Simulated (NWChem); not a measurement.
NMR shielding calculation, with input and output: BNH₄

System: BNH₄ (BH2(NH2)), SMILES [H]B([H])N.
Method: BP86/6-31G**, RKS (NWChem 7.3.0).

The geometry comes from this level: GFN2-xTB.

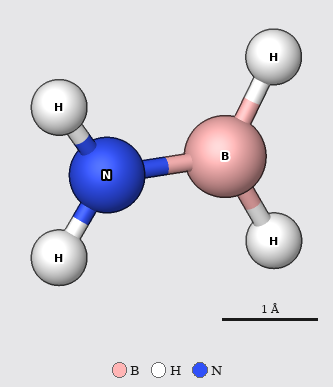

The structure as given in the input (ball-and-stick view, seen at a tilt). Bond lengths as drawn: B–H 1.17 Å, B–N 1.38 Å and H–N 1.01 Å.

## Results in brief

```json
{"quantity": "outcome", "value": "converged"}
{"quantity": "total energy", "value": "−82.032557 hartree"}
{"quantity": "basis functions", "value": "50"}
{"quantity": "dipole moment", "value": "2.22 D"}
{"quantity": "isotropic shielding, B", "value": "79.1 ppm"}
{"quantity": "isotropic shielding, H", "value": "27.0 to 27.3 ppm"}
{"quantity": "isotropic shielding, N", "value": "158.3 ppm"}
{"quantity": "hardware", "value": "1 thread of Intel Xeon @ 2.50GHz (Skylake/Cascade Lake), 12 GiB of memory available, shared host"}
{"quantity": "wall time", "value": "12 s"}
{"quantity": "peak memory", "value": "0.11 GiB"}
```

Settings chosen away from the usual ones: level_shift set to 0.3; lindep set to 1e-07.

## Input file
```
start a
title "BH2(NH2)"
memory 2200 mb
geometry units angstrom noautosym nocenter noautoz
  B        0.341950       0.595150       0.003650
  H        1.330110       0.674300       0.627440
  H       -0.078600       1.496820      -0.614110
  N       -0.345390      -0.598720      -0.003870
  H       -1.199300      -0.750580      -0.515060
  H       -0.048780      -1.416960       0.501960
end
basis cartesian
  B library 6-31G**
  H library 6-31G**
  N library 6-31G**
end
dft
  xc becke88 perdew86
  mult 1
  grid medium
  convergence energy 1e-08 lshift 0.3
  mulliken
  noprint "final vectors analysis"
end
property
  shielding
end
set lindep:tol 1e-07
task dft property
```

Launched with:
```bash
nwchem a.nw > a.out
```

## Log
```
Northwest Computational Chemistry Package (NWChem) 7.3.0
             --------------------------------------------------------

           Job information
           ---------------

    nwchem branch   = 7.3.0
    use scalapack   = T
    input           = a.nw
    prefix          = a.
    data base       = ./a.db
    status          = startup
    nproc           =        1

           Memory information
           ------------------

    heap     =     72089600 doubles =      550.0 Mbytes
    stack    =     72089597 doubles =      550.0 Mbytes
    global   =    144179200 doubles =     1100.0 Mbytes (distinct from heap & stack)
    total    =    288358397 doubles =     2200.0 Mbytes
    verify   = yes
    hardfail = no

           Directory information
           ---------------------

  0 permanent = .
  0 scratch   = .

                                NWChem Input Module
                                -------------------

                                     BH2(NH2)
                                     --------

 Scaling coordinates for geometry "geometry" by  1.889725989
 (inverse scale =  0.529177249)

                             Geometry "geometry" -> ""
                             -------------------------

 Output coordinates in angstroms (scale by  1.889725989 to convert to a.u.)

  No.       Tag          Charge          X              Y              Z
 ---- ---------------- ---------- -------------- -------------- --------------
    1 B                    5.0000     0.34195000     0.59515000     0.00365000
    2 H                    1.0000     1.33011000     0.67430000     0.62744000
    3 H                    1.0000    -0.07860000     1.49682000    -0.61411000
    4 N                    7.0000    -0.34539000    -0.59872000    -0.00387000
    5 H                    1.0000    -1.19930000    -0.75058000    -0.51506000
    6 H                    1.0000    -0.04878000    -1.41696000     0.50196000

      Atomic Mass
      -----------

      B                 11.009310
      H                  1.007825
      N                 14.003070

 Effective nuclear repulsion energy (a.u.)      32.5354789211

            Nuclear Dipole moment (a.u.)
            ----------------------------
        X                 Y               Z
 ---------------- ---------------- ----------------
    -1.3314064453    -2.2897998776    -0.0162705408

            XYZ format geometry
            -------------------
     6
 geometry
 B                     0.34195000     0.59515000     0.00365000
 H                     1.33011000     0.67430000     0.62744000
 H                    -0.07860000     1.49682000    -0.61411000
 N                    -0.34539000    -0.59872000    -0.00387000
 H                    -1.19930000    -0.75058000    -0.51506000
 H                    -0.04878000    -1.41696000     0.50196000

 ==============================================================================
                                internuclear distances
 ------------------------------------------------------------------------------
       center one      |      center two      | atomic units |  angstroms
 ------------------------------------------------------------------------------
    2 H                |   1 B                |     2.21335  |     1.17126
    3 H                |   1 B                |     2.21308  |     1.17111
    4 N                |   1 B                |     2.60331  |     1.37761
    5 H                |   4 N                |     1.90248  |     1.00675
    6 H                |   4 N                |     1.90231  |     1.00666
 ------------------------------------------------------------------------------
                         number of included internuclear distances:          5
 ==============================================================================

 ==============================================================================
                                 internuclear angles
 ------------------------------------------------------------------------------
        center 1       |       center 2       |       center 3       |  degrees
 ------------------------------------------------------------------------------
    2 H                |   1 B                |   3 H                |   122.13
    2 H                |   1 B                |   4 N                |   118.84
    3 H                |   1 B                |   4 N                |   119.02
    1 B                |   4 N                |   5 H                |   123.83
    1 B                |   4 N                |   6 H                |   123.69
    5 H                |   4 N                |   6 H                |   112.49
 ------------------------------------------------------------------------------
                            number of included internuclear angles:          6
 ==============================================================================

                      Basis "ao basis" -> "" (cartesian)
                      -----
  [basis functions not shown]

 Summary of "ao basis" -> "" (cartesian)
 ------------------------------------------------------------------------------
       Tag                 Description            Shells   Functions and Types
 ---------------- ------------------------------  ------  ---------------------
 B                          6-31G**                  6       15   3s2p1d
 H                          6-31G**                  3        5   2s1p
 N                          6-31G**                  6       15   3s2p1d

  perdew86 is a nonlocal functional; adding perdew81 local functional.
                              NWChem Property Module
                              ----------------------

                                     BH2(NH2)

  itol2e modified to match energy
  convergence criterion.

                                 NWChem DFT Module
                                 -----------------

                                     BH2(NH2)

 Summary of "ao basis" -> "ao basis" (cartesian)
 ------------------------------------------------------------------------------
       Tag                 Description            Shells   Functions and Types
 ---------------- ------------------------------  ------  ---------------------
 B                          6-31G**                  6       15   3s2p1d
 H                          6-31G**                  3        5   2s1p
 N                          6-31G**                  6       15   3s2p1d

  Caching 1-el integrals

            General Information
            -------------------
          SCF calculation type: DFT
          Wavefunction type:  closed shell.
          No. of atoms     :     6
          No. of electrons :    16
           Alpha electrons :     8
            Beta electrons :     8
          Charge           :     0
          Spin multiplicity:     1
          Use of symmetry is: off; symmetry adaption is: off
          Maximum number of iterations:  50
          AO basis - number of functions:    50
                     number of shells:    24
          Convergence on energy requested:  1.00D-08
          Convergence on density requested:  1.00D-05
          Convergence on gradient requested:  5.00D-04

              XC Information
              --------------
                    Becke 1988 Exchange Functional  1.000
                Perdew 1981 Correlation Functional  1.000 local
                Perdew 1986 Correlation Functional  1.000 non-local

             Grid Information
             ----------------
          Grid used for XC integration:  fine
          Radial quadrature: Mura-Knowles
          Angular quadrature: Lebedev.
          Tag              B.-S. Rad. Rad. Pts. Rad. Cut. Ang. Pts.
          ---              ---------- --------- --------- ---------
          B                   0.85       70           7.0       590
          H                   0.35       60           9.0       590
          N                   0.65       70           7.0       590
          Grid pruning is: on
          Number of quadrature shells:   380
          Spatial weights used:  Erf1

          Convergence Information
          -----------------------
          Convergence aids based upon iterative change in
          total energy or number of iterations.
          Levelshifting, if invoked, occurs when the
          HOMO/LUMO gap drops below (HL_TOL):  1.00D-02
          DIIS, if invoked, will attempt to extrapolate
          using up to (NFOCK): 10 stored Fock matrices.

                    Damping( 0%)  Levelshifting(0.3)       DIIS
                  --------------- ------------------- ---------------
          dE  on:    start            ASAP                start
          dE off:    2 iters         50 iters            50 iters

      Screening Tolerance Information
      -------------------------------
          Density screening/tol_rho:  1.00D-11
          AO Gaussian exp screening on grid/accAOfunc:  18
          CD Gaussian exp screening on grid/accCDfunc:  20
          XC Gaussian exp screening on grid/accXCfunc:  20
          Schwarz screening/accCoul:  1.00D-09

 Setting tolerance for linear dependence to 1.00D-07

      Superposition of Atomic Density Guess
      -------------------------------------

 Sum of atomic energies:         -80.81275690

      Non-variational initial energy
      ------------------------------

 Total energy =     -81.827377
 1-e energy   =    -171.846560
 2-e energy   =      57.483703
 HOMO         =      -0.384060
 LUMO         =       0.041132

   Time after variat. SCF:      0.1

     ---------------------------------------------
      Total Density - Mulliken Population Analysis
     ---------------------------------------------

    Atom       Charge   Shell Charges
 -----------   ------   -------------------------------------------------------
    1 B    5     4.79   2.00  0.61  1.25  0.46  0.39  0.07
    2 H    1     1.06   0.51  0.54  0.01
    3 H    1     1.06   0.51  0.54  0.01
    4 N    7     7.81   2.00  0.81  2.64  0.74  1.63 -0.01
    5 H    1     0.64   0.43  0.19  0.03
    6 H    1     0.64   0.43  0.19  0.03
   Time prior to 1st pass:      0.1

 Grid_pts file          = ./a.gridpts.0
 Record size in doubles =  12289        No. of grid_pts per rec  =   3070
 Max. records in memory =     82        Max. recs in file   = *********

           Memory utilization after 1st SCF pass:
           Heap Space remaining (MW):       37.53            37525096
          Stack Space remaining (MW):       72.09            72089164

   convergence    iter        energy       DeltaE   RMS-Dens  Diis-err    time
 ---------------- ----- ----------------- --------- --------- ---------  ------
 d= 0,ls=0.0,diis     1    -82.0030655577 -1.15D+02  1.13D-02  2.90D-01     0.8
 d= 0,ls=0.0,diis     2    -81.9934499229  9.62D-03  8.23D-03  3.44D-01     1.3
 d= 0,ls=0.0,diis     3    -82.0228298244 -2.94D-02  2.96D-03  8.33D-02     1.8
 d= 0,ls=0.0,diis     4    -82.0325108614 -9.68D-03  2.85D-04  3.63D-04     2.4
 d= 0,ls=0.0,diis     5    -82.0325514481 -4.06D-05  1.03D-04  3.34D-05     2.9
  Resetting Diis
 d= 0,ls=0.0,diis     6    -82.0325565185 -5.07D-06  2.07D-05  1.69D-06     3.4
 d= 0,ls=0.0,diis     7    -82.0325567997 -2.81D-07  3.57D-06  1.35D-08     3.9
 d= 0,ls=0.0,diis     8    -82.0325567945  5.25D-09  2.37D-06  5.99D-08     4.5

         Total DFT energy =      -82.032556794491
      One electron energy =     -173.950559682769
           Coulomb energy =       71.868432866182
    Exchange-Corr. energy =      -12.485908898956
 Nuclear repulsion energy =       32.535478921052

 Numeric. integr. density =       15.999999956957

     Total iterative time =      4.4s

     ---------------------------------------------
      Total Density - Mulliken Population Analysis
     ---------------------------------------------

    Atom       Charge   Shell Charges
 -----------   ------   -------------------------------------------------------
    1 B    5     4.91   1.99  0.55  1.50  0.38  0.43  0.05
    2 H    1     1.05   0.53  0.52  0.01
    3 H    1     1.05   0.53  0.52  0.01
    4 N    7     7.52   1.99  0.78  2.54  0.79  1.45 -0.03
    5 H    1     0.73   0.52  0.19  0.03
    6 H    1     0.73   0.52  0.19  0.03

     -------------------------------------------
      Total Density - Lowdin Population Analysis
     -------------------------------------------

    Atom       Charge   Shell Charges
 -----------   ------   -------------------------------------------------------
    1 B    5     5.24   1.97  0.29  1.32  0.32  0.86  0.46
    2 H    1     0.97   0.49  0.46  0.01
    3 H    1     0.97   0.49  0.46  0.01
    4 N    7     7.20   1.98  0.49  2.28  0.35  1.62  0.48
    5 H    1     0.81   0.47  0.27  0.07
    6 H    1     0.81   0.47  0.27  0.07

 center of mass
 --------------
 x =  -0.06951736 y =  -0.11894651 z =  -0.00089634

 moments of inertia (a.u.)
 ------------------
          55.030401213919         -24.394680915987          -5.426449131822
         -24.394680915987          26.633804035526           2.755866783754
          -5.426449131822           2.755866783754          72.390210930740

     Multipole analysis of the density
     ---------------------------------

     L   x y z        total         alpha         beta         nuclear
     -   - - -        -----         -----         ----         -------
     0   0 0 0     -0.000000     -8.000000     -8.000000     16.000000

     1   1 0 0     -0.435861      0.447773      0.447773     -1.331406
     1   0 1 0     -0.756344      0.766728      0.766728     -2.289800
     1   0 0 1     -0.004626      0.005822      0.005822     -0.016271

     2   2 0 0     -9.736954    -13.145810    -13.145810     16.554666
     2   1 1 0      0.330545     -7.358307     -7.358307     15.047158
     2   1 0 1      0.498621     -2.414090     -2.414090      5.326801
     2   0 2 0     -9.344262    -21.717845    -21.717845     34.091429
     2   0 1 1     -0.280359      1.277019      1.277019     -2.834397
     2   0 0 2    -10.231333     -7.415850     -7.415850      4.600367

          -----------------------------------------
          Chemical Shielding Tensors (GIAO, in ppm)
          -----------------------------------------

                                NWChem CPHF Module
                                ------------------

  scftype          =     RHF
  nclosed          =        8
  nopen            =        0
  variables        =      336
  # of vectors     =        3
  tolerance        = 0.10D-03
  level shift      = 0.00D+00
  max iterations   =       50
  max subspace     =       30

 SCF residual:    9.4643809857327567E-006

Iterative solution of linear equations
  No. of variables      336
  No. of equations        3
  Maximum subspace       30
        Iterations       50
       Convergence  1.0D-04
        Start time      9.4

   iter   nsub   residual    time
   ----  ------  --------  ---------
     1      3    5.92D-06      11.1

 Wrote CPHF data to ./a.shieldcphf

 Calc. par tensor-> nonrel
      Atom:    1  B
        Diamagnetic
    198.9905      4.5437      3.7949
      4.5437    204.3173     -2.1045
      3.7949     -2.1045    194.0052

        Paramagnetic
   -125.2776    -15.7176    -40.4813
    -15.7176   -144.0072     22.9103
    -40.4813     22.9103    -90.7245

        Total Shielding Tensor
     73.7129    -11.1739    -36.6865
    -11.1739     60.3101     20.8059
    -36.6865     20.8059    103.2807

           isotropic =      79.1013
          anisotropy =      84.4599

          Principal Components and Axis System
                 1           2           3
              135.4079     53.9822     47.9138

      1        -0.5272      0.4947      0.6909
      2         0.2988      0.8691     -0.3942
      3         0.7955      0.0014      0.6060

      Atom:    2  H
        Diamagnetic
     35.2999      1.9205      5.0362
      1.9205     28.0898      0.7110
      5.0362      0.7110     29.6669

        Paramagnetic
     -8.7855     -1.1426     -6.1905
     -1.1426     -0.4014     -0.1433
     -6.1905     -0.1433     -2.8216

        Total Shielding Tensor
     26.5145      0.7779     -1.1543
      0.7779     27.6884      0.5677
     -1.1543      0.5677     26.8453

           isotropic =      27.0161
          anisotropy =       1.5900

          Principal Components and Axis System
                 1           2           3
               28.0760     27.8216     25.1506

      1         0.4560     -0.5319      0.7136
      2         0.8898      0.2879     -0.3540
      3        -0.0172      0.7963      0.6046

      Atom:    3  H
        Diamagnetic
     28.2006     -2.1524      1.8714
     -2.1524     35.2441     -4.6749
      1.8714     -4.6749     29.5992

        Paramagnetic
     -1.4630      3.0441     -2.9309
      3.0441     -7.7980      5.4071
     -2.9309      5.4071     -2.7445

        Total Shielding Tensor
     26.7375      0.8917     -1.0596
      0.8917     27.4461      0.7322
     -1.0596      0.7322     26.8546

           isotropic =      27.0127
          anisotropy =       1.5583

          Principal Components and Axis System
                 1           2           3
               28.0516     27.8307     25.1558

      1         0.5432     -0.5214      0.6581
      2         0.8390      0.3069     -0.4494
      3         0.0323      0.7962      0.6042

      Atom:    4  N
        Diamagnetic
    315.3281      8.1896      7.9625
      8.1896    324.9410     -4.4280
      7.9625     -4.4280    305.6872

        Paramagnetic
   -177.1994     18.6281    -81.0993
     18.6281   -156.8731     46.6889
    -81.0993     46.6889   -137.0377

        Total Shielding Tensor
    138.1287     26.8177    -73.1369
     26.8177    168.0679     42.2609
    -73.1369     42.2609    168.6495

           isotropic =     158.2821
          anisotropy =     112.2253

          Principal Components and Axis System
                 1           2           3
              233.0989    183.8078     57.9395

      1        -0.5278      0.4994      0.6870
      2         0.2990      0.8663     -0.4001
      3         0.7950      0.0058      0.6066

      Atom:    5  H
        Diamagnetic
     37.3404      4.3226      8.9146
      4.3226     25.4597      1.3847
      8.9146      1.3847     26.9096

        Paramagnetic
     -7.0723     -1.3860     -5.7384
     -1.3860      0.5618     -0.2597
     -5.7384     -0.2597     -1.3826

        Total Shielding Tensor
     30.2681      2.9366      3.1762
      2.9366     26.0215      1.1250
      3.1762      1.1250     25.5270

           isotropic =      27.2722
          anisotropy =       8.9258

          Principal Components and Axis System
                 1           2           3
               33.2227     24.7595     23.8343

      1         0.8256     -0.1948     -0.5296
      2         0.3990      0.8652      0.3038
      3         0.3991     -0.4621      0.7920

      Atom:    6  H
        Diamagnetic
     24.6859     -3.0213      3.2592
     -3.0213     38.2347     -8.3179
      3.2592     -8.3179     26.8020

        Paramagnetic
     -0.1386      2.6410     -2.6279
      2.6410     -6.4389      5.0625
     -2.6279      5.0625     -1.3310

        Total Shielding Tensor
     24.5472     -0.3804      0.6313
     -0.3804     31.7958     -3.2553
      0.6313     -3.2553     25.4710

           isotropic =      27.2714
          anisotropy =       8.9125

          Principal Components and Axis System
                 1           2           3
               33.2130     24.7793     23.8217

      1        -0.0688      0.8433     -0.5330
      2         0.9176      0.2631      0.2979
      3        -0.3914      0.4686      0.7920

 Task  times  cpu:       11.3s     wall:       11.3s
 Total times  cpu:       11.4s     wall:       11.4s
```

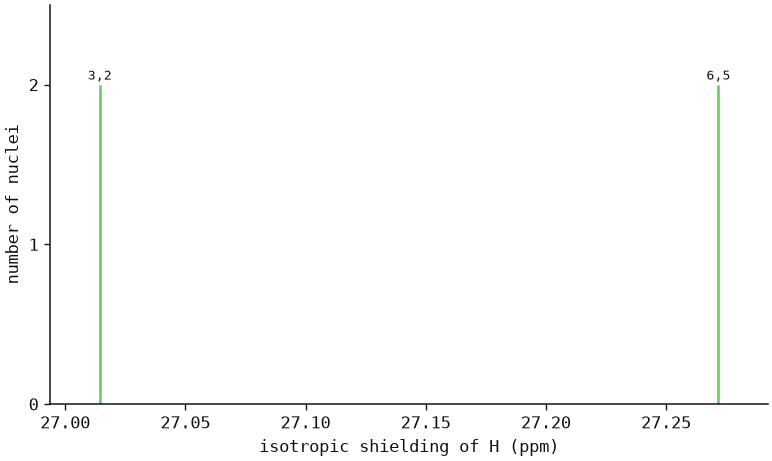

Isotropic shieldings of the hydrogen nuclei in this fixed geometry, labelled by atom number; shielding grows to the right, so chemical shift grows to the left. The least shielded is H3 (27.0 ppm), the most shielded H5 (27.3 ppm).
